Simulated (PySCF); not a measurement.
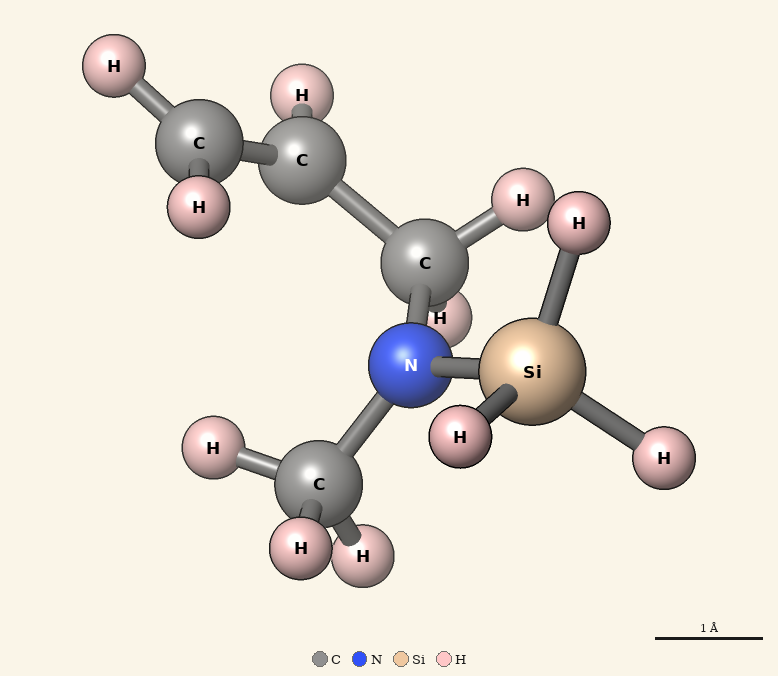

Distant atoms are faded towards the background colour. Computed geometry: PBE0-D3(BJ)/def2-SVP optimisation. No frequency run is at hand to confirm it as a minimum. Masses are those of the most abundant isotopes; constants are for the rigid equilibrium geometry.

> Classify the rotor and give the rotational constants (GHz).

An asymmetric top (C1): A = 4.43, B = 1.75, C = 1.59 GHz. Ray's parameter κ is −0.89, close to the prolate limit.

Timing: the PBE0-D3(BJ)/def2-SVP geometry optimisation behind this (17 atoms in its input) took 2.3 min of wall time on one thread (processor not recorded).
